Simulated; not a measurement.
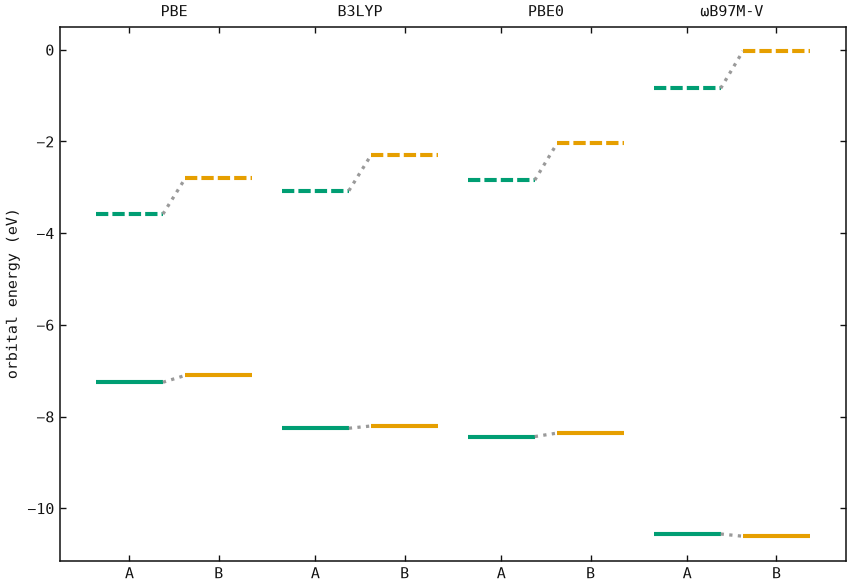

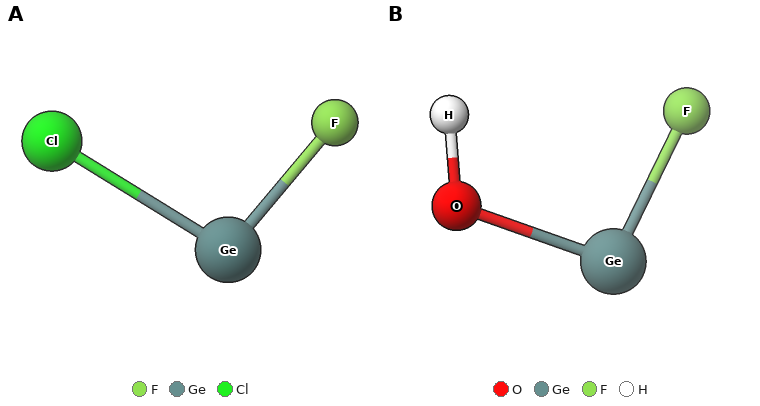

One change: A, GeClF (SMILES [F][Ge][Cl]), becomes B, GeHOF (SMILES [OH][Ge][F]). Cl on Ge is replaced by OH. HOMO (solid) and LUMO (dashed) computed in def2-TZVPP at PBE0-D4/def2-TZVP geometries, both minima by their frequencies, gas phase.

Q: What does the change do to HOMO and LUMO?

A: PBE: the HOMO rises by 0.15 eV, the LUMO rises by 0.78 eV, and the separation goes from 3.67 to 4.30 eV. B3LYP: the HOMO rises by 0.05 eV, the LUMO rises by 0.78 eV, and the separation goes from 5.18 to 5.91 eV. PBE0: the HOMO rises by 0.08 eV, the LUMO rises by 0.80 eV, and the separation goes from 5.59 to 6.32 eV. ωB97M-V: the HOMO falls by 0.05 eV, the LUMO rises by 0.81 eV, and the separation goes from 9.72 to 10.58 eV.

Q: Do the functionals agree on the effect?

A: Not on every direction; the HOMO shift lies between −0.05 and 0.15 eV and the LUMO shift between 0.78 and 0.81 eV, while the separations themselves differ by up to 6.3 eV between functionals.
